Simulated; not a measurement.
# NaH/CaO: short-period superlattices, part 3 of 4

How do the layer thicknesses change the gap of NaH/CaO? The crystals are NaH rock salt(001) and CaO rock salt(001), on a common net of side 3.422 Å (+0.0 % and +0.2 % against typed lattice constants near PBE's). Layer spacings come from each crystal relaxed along the normal on that net, and the joins take the mean spacing. The stacks are then relaxed. The first steps treat the bulk crystals alone. LDA has lattice constants of its own, so the true strain differs.

LDA DFT, plane waves, PAW files (the session's first sound run).

So far, gap on path (eV): step 3 (band edges, strain -0.0001, crystal NaH rock salt(001)) 3.44; step 5 (band edges, strain 0.002, crystal CaO rock salt(001)) 3.31.

### Step 7. Band edges of the superlattice, atomic layers of each crystal 2×4, k-mesh 8×8×2

The band edges of this cell are searched, off the mesh as well. The next step's energy window follows from its gap.

Input file input.yaml:

```yaml
crystal:
  lattice:
    - [3.422, 0.0, 0.0]
    - [0.0, 3.422, 0.0]
    - [0.0, 0.0, 13.9155475695]
  atoms:
    - { symbol: H, position: [0.0, 0.0, 0.0017614923] }
    - { symbol: Na, position: [0.5, 0.5, -0.0006787607] }
    - { symbol: H, position: [0.5, 0.5, 0.1642370183] }
    - { symbol: Na, position: [0.0, 0.0, 0.1666772713] }
    - { symbol: O, position: [0.0, 0.0, 0.3343798094] }
    - { symbol: Ca, position: [0.5, 0.5, 0.3341875228] }
    - { symbol: O, position: [0.5, 0.5, 0.4991211823] }
    - { symbol: Ca, position: [0.0, 0.0, 0.4994551761] }
    - { symbol: O, position: [0.0, 0.0, 0.6668773283] }
    - { symbol: Ca, position: [0.5, 0.5, 0.6665433345] }
    - { symbol: O, position: [0.5, 0.5, 0.8316187012] }
    - { symbol: Ca, position: [0.0, 0.0, 0.8318109877] }
kpoints:
  mp_grid: { grid: [8, 8, 2] }
  band_path: { path: [VBM, CBM], npoints: 24 }
scf:
  occupations: { method: fixed }
  max_iter: 120
hamiltonian:
  xc: lda
output:
  eigenvalues: true
  write_potential: true
  write_density: true
  volumetric_format: npy
  elf: true
```

Launch:

```console
> dft run input.yaml --threads 4 --pin off --max-ram 10240MiB --backend cpu --events-out ev --progress --plain --runs-dir out
```

Numbers of over 12 decimals in the logs are rounded to 6 here.

The log of the run:

```text
[...]
Crystal: 12 atoms, lattice volume = 162.952 Å³
Basis set: ecut = 420 eV, 3195 PW (Γ)
Bands: 54, of which v1, the nominal top of the filled ones, is band 42 counted from 1 (41 counted from 0)
Symmetry: 16 space group operations
[...]
k-points: 30 of 128
[...]
SCF iter   1: F=—  HF=-12291.581447 eV  |F-HF|=—  |Δ(HF+E_count)|=         —  Δρ=1.52e-2  dr2=4.00e-1  ethr=1.77e-3  ⟨swp⟩=5.2  Hψ=6147  notcnv=0  defer=274
[...]
SCF iter   8: F=-12291.460987 eV  HF=-12291.460987 eV  |F-HF|=3.41e-8  |Δ(HF+E_count)|=   9.54e-8  Δρ=5.64e-6  dr2=5.22e-8  ethr=1.19e-10  ⟨swp⟩=12.7  Hψ=8611  notcnv=0
SCF 1 converged in 8 iterations: F = -12291.460987 eV  dr2 = 5.22e-8
[...]
SCF converged after 8 iterations
Free energy (F): -12291.460987 eV
[...]
Internal energy: -12291.460987 eV  (E = F + TS)
E sigma→0 (E₀):  -12291.460987 eV
Fermi energy:    5.373352 eV
[...]
--- Band table (eV; the first three rows and the last of 30) ---
  k-point 0: bands = [... 38 lower, 5.1219, 5.2076, 5.2076, 5.3734, 8.8024, 9.3886, 9.9544, 10.2860, ... 8 higher]
  k-point 1: bands = [... 38 lower, 5.1217, 5.1217, 5.2078, 5.2078, 8.8031, 9.3855, 10.2740, 10.2922, ... 8 higher]
  k-point 2: bands = [... 38 lower, 4.8616, 4.9704, 5.0425, 5.3302, 9.2303, 9.7734, 10.3441, 10.5835, ... 8 higher]
  k-point 29: bands = [... 38 lower, 4.7196, 4.7196, 5.2640, 5.2640, 9.0743, 9.0743, 9.5859, 9.5859, ... 8 higher]
```

The job ended after 16 s (4 threads of Arm Neoverse V1, shared host; peak memory 0.59 GiB).

Numbers from this step:

- gap on the k-mesh: 3.429 eV
- gap on path: 3.429 eV, by band count; negative where bands overlap

Levels at VBM (eV): -3.31, -1.93, -1.62, -1.48, -0.94, -0.62, -0.62, -0.50, -0.50, -0.25, -0.25, -0.17, -0.17, 0.00, 3.43, 4.02, 4.58, 4.91, 5.72, 5.80, 5.82, 6.23, 6.23, 6.95, 7.05, 7.05.

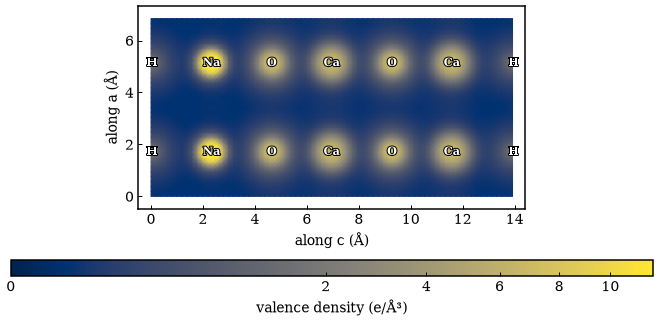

Valence density in the ca plane at fractional y = 0.000, with atoms of H and Na and O and Ca within 0.2 Å of it. It is the smooth field of the valence electrons, not physical close to the nuclei. The map starts off the cell's origin, so that atoms lie inside it. The colour scale is stretched toward low values.

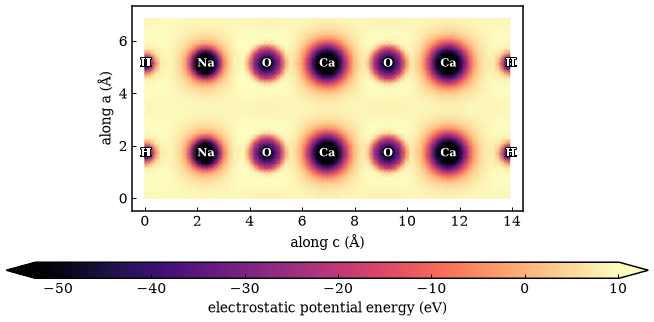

Electrostatic potential energy in the ca plane at fractional y = 0.000, with atoms of H and Na and O and Ca within 0.2 Å of it. With pseudopotentials it is smooth inside the atoms' cores, unlike the true potential. The map starts off the cell's origin, so that atoms lie inside it.

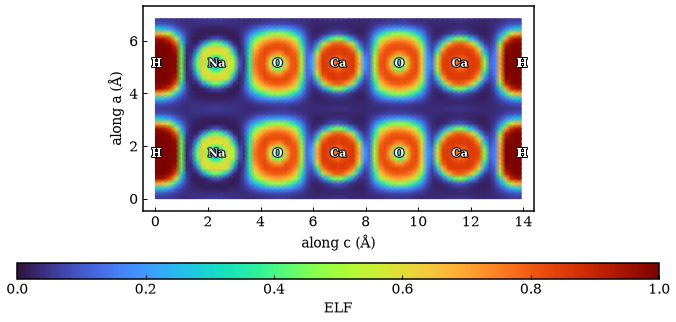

ELF in the ca plane at fractional y = 0.000, with atoms of H and Na and O and Ca within 0.2 Å of it. It is the smooth field of the valence electrons, not physical close to the nuclei. The map starts off the cell's origin, so that atoms lie inside it.

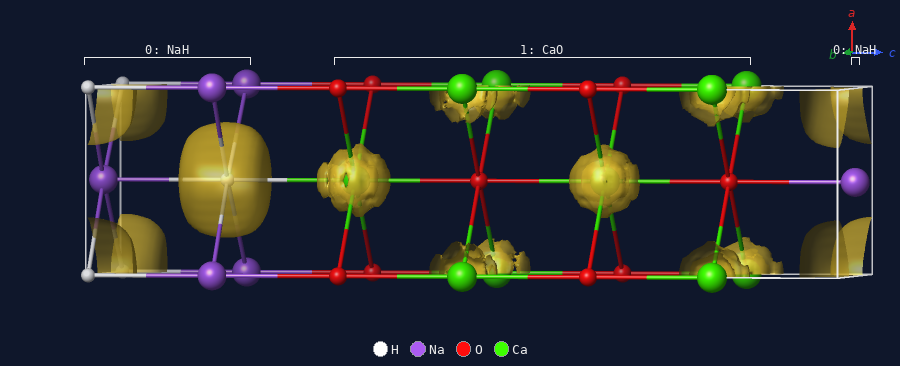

Surface of ELF = 0.85.

The searched edges give 3.43 eV, as on the mesh.

### Step 8. Minibands and complex bands along the stacking, atomic layers of each crystal 2×4, k-mesh 8×8×2

This step: LDA DFT, plane waves, PAW files; complex bands by layer matching along the plane's normal.

The whole cell is now the period, so open channels are minibands and Im kz is the decay through the stack.

Changes to input.yaml since step 7:

```diff
@@ -20,3 +20,2 @@
   mp_grid: { grid: [8, 8, 2] }
-  band_path: { path: [VBM, CBM], npoints: 24 }
 scf:
@@ -28,5 +27,6 @@
   eigenvalues: true
-  write_potential: true
-  write_density: true
-  volumetric_format: npy
-  elf: true
+  transmission:
+    leads: [[0, 0]]
+    kpoints: [[0.0, 0.0], [0.5, 0.0]]
+    e_range: [-1.5, 4.93]
+    de: 0.09
```

The log of the run:

```text
[...]
Crystal: 12 atoms, lattice volume = 162.952 Å³
Basis set: ecut = 420 eV, 3195 PW (Γ)
Bands: 54, of which v1, the nominal top of the filled ones, is band 42 counted from 1 (41 counted from 0)
Symmetry: 16 space group operations
[...]
k-points: 30 of 128
[...]
SCF iter   1: F=—  HF=-12291.581447 eV  |F-HF|=—  |Δ(HF+E_count)|=         —  Δρ=1.52e-2  dr2=4.00e-1  ethr=1.77e-3  ⟨swp⟩=5.2  Hψ=6147  notcnv=0  defer=274
[...]
SCF iter   8: F=-12291.460987 eV  HF=-12291.460987 eV  |F-HF|=3.41e-8  |Δ(HF+E_count)|=   9.54e-8  Δρ=5.64e-6  dr2=5.22e-8  ethr=1.19e-10  ⟨swp⟩=12.7  Hψ=8611  notcnv=0
SCF 1 converged in 8 iterations: F = -12291.460987 eV  dr2 = 5.22e-8
[...]
transmission: 19 of 38 steps passed
transmission: 38 of 38 steps passed
SCF converged after 8 iterations
Free energy (F): -12291.460987 eV
[...]
Internal energy: -12291.460987 eV  (E = F + TS)
E sigma→0 (E₀):  -12291.460987 eV
Fermi energy:    5.373352 eV
[...]
--- Band table (eV; the first three rows and the last of 30) ---
  k-point 0: bands = [... 38 lower, 5.1219, 5.2076, 5.2076, 5.3734, 8.8024, 9.3886, 9.9544, 10.2860, ... 8 higher]
  k-point 1: bands = [... 38 lower, 5.1217, 5.1217, 5.2078, 5.2078, 8.8031, 9.3855, 10.2740, 10.2922, ... 8 higher]
  k-point 2: bands = [... 38 lower, 4.8616, 4.9704, 5.0425, 5.3302, 9.2303, 9.7734, 10.3441, 10.5835, ... 8 higher]
  k-point 29: bands = [... 38 lower, 4.7196, 4.7196, 5.2640, 5.2640, 9.0743, 9.0743, 9.5859, 9.5859, ... 8 higher]
--- Transmission ---
  basis      : 101 plane waves across, 19 finite elements along
  points     : 2, as listed
  energies   : 72 from -1.500000 to 4.890000 eV about the Fermi level, 0.090000 eV apart; the leads are filled to 1.714504 eV, and channels, transmission and decay are at 1.740000 eV
  crystal 0  : Ca4O4Na2H2, at the sites [0, 0], period 13.9155 Å: whole cells are its period
    offset         : up to 0.0000 Å between an atom of the period and one for which it stands
    channels       : 0.000000e0 a spin
    conductance    : none, the energies end too early or step too widely for 300 K: set another output.transmission.e_range or a lower de, or, where they end at an eighth of basis.ecutwfc, a higher one
    slowest decay  : 0.3033 /Å at (0.0000, 0.0000)
```

Run time: 11 s. Hardware: 4 threads; peak memory 0.57 GiB; 37 s of CPU time.

This step gave:

```yaml
decay_constant_at_the_filling_level_zone_centre: 0.3033 Å⁻¹
decay_constant_at_the_filling_level_slowest_listed_point: 0.3033 Å⁻¹
```

Lower lead, k parallel (0, 0); values up to 1.295 1/Å, a degenerate pair printed once or twice; energies at which all values exceed this have no row. Im kz of the slowest decaying states against energy, zero at the highest filled level on the SCF mesh:

```
energy (eV)  decay 1 (Å⁻¹)  decay 2 (Å⁻¹)  decay 3 (Å⁻¹)  decay 4 (Å⁻¹)
     -1.500          0.252           1.24              -              -
     -0.960         0.0338          0.547           1.11              -
     -0.510          0.613          0.615           1.02           1.28
      0.030         0.0556          0.659          0.873           1.14
      0.480          0.200          0.682           1.10           1.15
      1.020          0.265          0.699           1.07           1.09
      1.470          0.293          0.707           1.00           1.04
      2.010          0.309          0.712          0.906          0.996
      2.460          0.310          0.713          0.809          0.961
      3.000          0.297          0.653          0.709          0.915
      3.540          0.266          0.424          0.701          0.863
      3.990          0.219          0.248          0.691          0.814
      4.530         0.0721          0.390          0.677          0.746
```

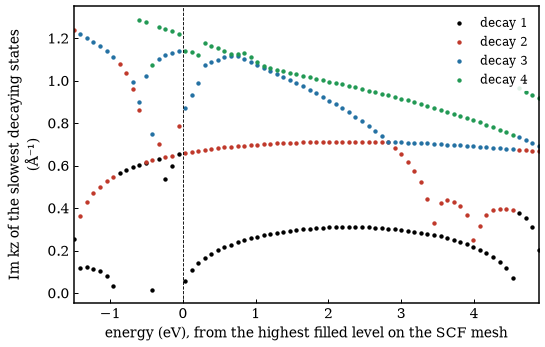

Im kz of the slowest decaying states against energy.

Lower lead, k parallel (0.5, 0); values up to 1.295 1/Å, a degenerate pair printed once or twice; energies at which all values exceed this have no row. The Im kz of the slowest decaying states by energy, zero at the highest filled level on the SCF mesh:

```
energy (eV)  decay 1 (Å⁻¹)  decay 2 (Å⁻¹)  decay 3 (Å⁻¹)  decay 4 (Å⁻¹)
      -0.96         0.0631          0.956          0.992          0.992
       0.03          0.387           1.01           1.17              -
       1.02          0.449           1.01           1.21              -
       2.01          0.453          0.979           1.22              -
       3.00          0.414          0.930           1.23              -
       3.99          0.296          0.867              -              -
```

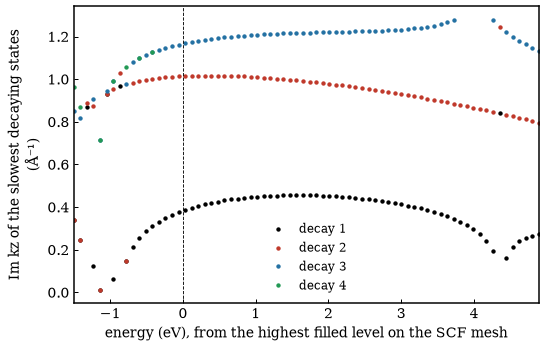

Im kz of the slowest decaying states against energy.

At the listed wavevectors the last open channel is at -0.06 eV and the next at +4.35 eV on the grid, wider than the gap, since narrow bands can fall between grid energies. At +1.74 eV, the grid energy nearest the filling level (the middle of the gap on the SCF mesh), the slowest state at the listed wavevectors decays with κ = 0.303 Å⁻¹, its amplitude falling by e over 3.3 Å.

### Step 9. Relaxation, stack NaH 2 / CaO 2, atomic layers of each crystal 2×2

This step: LDA DFT, plane waves, PAW files.

System of this step: NaH (2) / CaO (2). The cell holds 8 atoms: 2 H, 2 Na, 2 O and 2 Ca. Cell: a = 3.422 Å, b = 3.422 Å, c = 9.268 Å, α = 90.0°, β = 90.0°, γ = 90.0°. Regions: 0: NaH, 4 atoms (2 H and 2 Na); 1: CaO, 4 atoms (2 O and 2 Ca). The structure's axis is c.

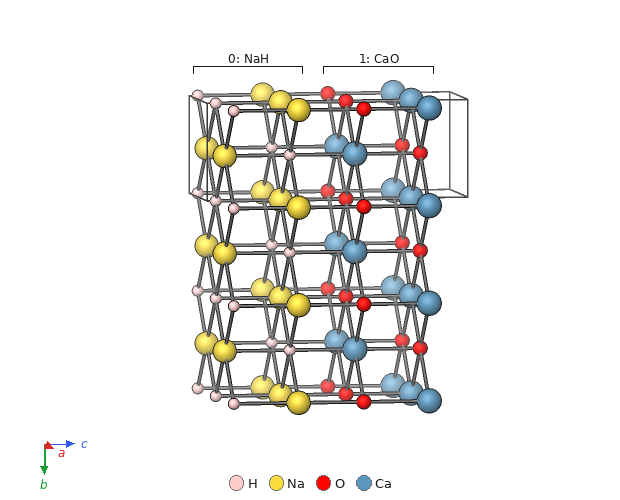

The cell of this step (hydrogen pink, sodium yellow, oxygen red, calcium blue). 2×3×1 cells are drawn. Some periodic images of atoms are drawn too.

The stack is relaxed at a fixed cell, since the spacings at the joins were only estimated. The total length stays as laid.

Input file input.yaml:

```yaml
crystal:
  lattice:
    - [3.422, 0.0, 0.0]
    - [0.0, 3.422, 0.0]
    - [0.0, 0.0, 9.2677339548]
  atoms:
    - { symbol: H, position: [0.0, 0.0, 0.0] }
    - { symbol: Na, position: [0.5, 0.5, 0.0] }
    - { symbol: H, position: [0.5, 0.5, 0.2492475703] }
    - { symbol: Na, position: [0.0, 0.0, 0.2492475703] }
    - { symbol: O, position: [0.0, 0.0, 0.4992475703] }
    - { symbol: Ca, position: [0.5, 0.5, 0.4992475703] }
    - { symbol: O, position: [0.5, 0.5, 0.75] }
    - { symbol: Ca, position: [0.0, 0.0, 0.75] }
kpoints:
  mp_grid: { grid: [8, 8, 4] }
scf:
  occupations: { method: fixed }
  max_iter: 120
hamiltonian:
  xc: lda
output:
  eigenvalues: false
  forces: true
relax:
  f_tol: 0.02
  max_steps: 40
```

The log of the run:

```text
[...]
Crystal: 8 atoms, lattice volume = 108.526 Å³
Basis set: ecut = 420 eV, 2147 PW (Γ)
Bands: 34, of which v1, the nominal top of the filled ones, is band 26 counted from 1 (25 counted from 0)
Symmetry: 16 space group operations
[...]
k-points: 45 of 256
[...]
SCF iter   1: F=—  HF=-7628.309275 eV  |F-HF|=—  |Δ(HF+E_count)|=         —  Δρ=1.43e-2  dr2=2.03e-1  ethr=1.77e-3  ⟨swp⟩=4.4  Hψ=6161  notcnv=0  defer=223
[...]
SCF iter   6: F=-7628.239781 eV  HF=-7628.239781 eV  |F-HF|=7.37e-8  |Δ(HF+E_count)|=   1.80e-6  Δρ=1.75e-5  dr2=2.76e-7  ethr=1.92e-8  ⟨swp⟩=4.0  Hψ=4613  notcnv=0
SCF 1 converged in 6 iterations: F = -7628.239781 eV  dr2 = 2.76e-7
[...]
relax step   1: F+E_penalty+E_count = -7628.23978103 eV  Δ(F+E_penalty+E_count) = +0.000e0 eV  max|allowed force component| = 2.664e-1 eV/Å  Δτ_max = 0.0000 Å  (6 SCF iters, dr2 threshold 1.00e-5 eV, accepted)
[...]
SCF iter   5: F=-7628.229897 eV  HF=-7628.229897 eV  |F-HF|=4.99e-7  |Δ(HF+E_count)|=   8.14e-6  Δρ=4.34e-5  dr2=1.98e-6  ethr=8.53e-9  ⟨swp⟩=4.0  Hψ=4754  notcnv=0
SCF 2 converged in 5 iterations: F = -7628.229897 eV  dr2 = 1.98e-6
relax step   2: F+E_penalty+E_count = -7628.22989665 eV  Δ(F+E_penalty+E_count) = +9.884e-3 eV  max|allowed force component| = 2.869e-1 eV/Å  Δτ_max = 0.1039 Å  (5 SCF iters, dr2 threshold 4.44e-6 eV, rejected (line search))
SCF iter   1: F=—  HF=-7628.260389 eV  |F-HF|=—  |Δ(HF+E_count)|=         —  Δρ=3.46e-3  dr2=2.21e-2  ethr=4.40e-4  ⟨swp⟩=3.7  Hψ=2698  notcnv=0  defer=86
[...]
SCF iter   5: F=-7628.253378 eV  HF=-7628.253378 eV  |F-HF|=1.51e-9  |Δ(HF+E_count)|=   3.59e-8  Δρ=8.82e-6  dr2=9.06e-8  ethr=1.92e-10  ⟨swp⟩=3.0  Hψ=5581  notcnv=0
SCF 3 converged in 5 iterations: F = -7628.253378 eV  dr2 = 9.06e-8
relax step   3: F+E_penalty+E_count = -7628.25337841 eV  Δ(F+E_penalty+E_count) = -1.360e-2 eV  max|allowed force component| = 1.415e-1 eV/Å  Δτ_max = 0.0283 Å  (5 SCF iters, accepted)
[...]
relax step   4: F+E_penalty+E_count = -7628.25517301 eV  Δ(F+E_penalty+E_count) = -1.795e-3 eV  max|allowed force component| = 3.772e-2 eV/Å  Δτ_max = 0.0150 Å  (5 SCF iters, dr2 threshold 1.25e-6 eV, accepted)
SCF iter   1: F=—  HF=-7628.255573 eV  |F-HF|=—  |Δ(HF+E_count)|=         —  Δρ=4.82e-4  dr2=3.65e-4  ethr=5.79e-6  ⟨swp⟩=4.6  Hψ=2754  notcnv=0  defer=135
[...]
SCF iter   5: F=-7628.255458 eV  HF=-7628.255458 eV  |F-HF|=2.19e-8  |Δ(HF+E_count)|=   1.97e-7  Δρ=5.47e-6  dr2=5.26e-8  ethr=1.92e-10  ⟨swp⟩=4.0  Hψ=4905  notcnv=0
SCF 5 converged in 5 iterations: F = -7628.255458 eV  dr2 = 5.26e-8
relax step   5: F+E_penalty+E_count = -7628.25545780 eV  Δ(F+E_penalty+E_count) = -2.848e-4 eV  max|allowed force component| = 1.684e-3 eV/Å  Δτ_max = 0.0047 Å  (5 SCF iters, accepted)
SCF converged after 5 iterations
Free energy (F): -7628.255458 eV
[...]
Internal energy: -7628.255458 eV  (E = F + TS)
E sigma→0 (E₀):  -7628.255458 eV
Fermi energy:    4.240155 eV
[...]
--- Forces (eV/Å), atoms counted from 1 ---
  atom   1  H      0.00000000     0.00000000    -0.00168434
  atom   2  Na    -0.00000000     0.00000000    -0.00107988
  atom   3  H     -0.00000000     0.00000000     0.00168434
  atom   4  Na     0.00000000     0.00000000     0.00107988
  atom   5  O      0.00000000     0.00000000     0.00127572
  atom   6  Ca     0.00000000     0.00000000    -0.00003985
  atom   7  O      0.00000000     0.00000000    -0.00127572
  atom   8  Ca     0.00000000     0.00000000     0.00003985
  max |Σ_I F_I| component: 5.42e-20 eV/Å
--- Relaxed structure (5 steps of the walk, 4 accepted, 0 SCFs on fresh bases) ---
  F+E_penalty+E_count = -7628.25545780 eV   max|allowed force component| = 1.684e-3 eV/Å
  atoms:
    - { symbol: H, position: [0, 0, 0.00294783] }
    - { symbol: Na, position: [0.500000, 0.500000, -0.0010784] }
    - { symbol: H, position: [0.500000, 0.500000, 0.246300] }
    - { symbol: Na, position: [0, 0, 0.250326] }
    - { symbol: O, position: [0, 0, 0.502409] }
    - { symbol: Ca, position: [0.500000, 0.500000, 0.501719] }
    - { symbol: O, position: [0.500000, 0.500000, 0.746839] }
    - { symbol: Ca, position: [0, 0, 0.747528] }
[...]
```

Wall time 6.7 s (4 threads); peak memory 0.46 GiB; 25 s of CPU time.

Step by step:

```
step  energy less that of the first step (eV)  largest force component (eV/Å)
   1                                   0.0000                          0.2664
   2                                   0.0099                          0.2869
   3                                  -0.0136                          0.1415
   4                                  -0.0154                          0.0377
   5                                  -0.0157                          0.0017
```

Relaxation step 2 was tried and not accepted.

Forces are held to the 16 operations that the run works with; a distortion that breaks them can't arise in this run.

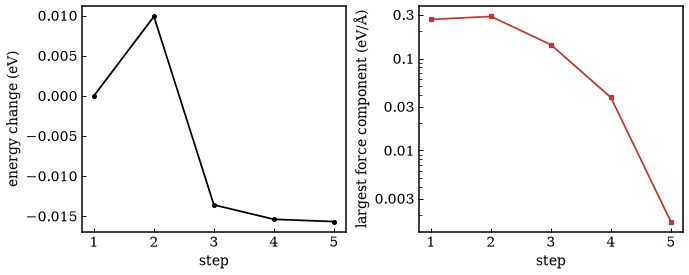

Energy and largest force along the relaxation.

The atoms that moved most (Å):

```
atom     dx     dy      dz  length
  O7  0.000  0.000  -0.029   0.029
  O5  0.000  0.000   0.029   0.029
  H1  0.000  0.000   0.027   0.027
  H3  0.000  0.000  -0.027   0.027
 Ca8  0.000  0.000  -0.023   0.023
 Ca6  0.000  0.000   0.023   0.023
 Na4  0.000  0.000   0.010   0.010
 Na2  0.000  0.000  -0.010   0.010
```

This step gave:

```yaml
free_energy: -7628.2555 eV
fermi_energy: 4.240 eV
```

The largest force component on a free atom ends at 0.0017 eV/Å.

[end of part 3 of 4]

[Logs are printed without paths, hosts, clocks, repeated set-up lines and the standing remarks that a program may print on its own settings, such as how far it seeks lower states.]

[Hosts, paths, dates, database ids (printed as entryN), source tags and the programs' standing remarks are cut or masked in the printed files.]
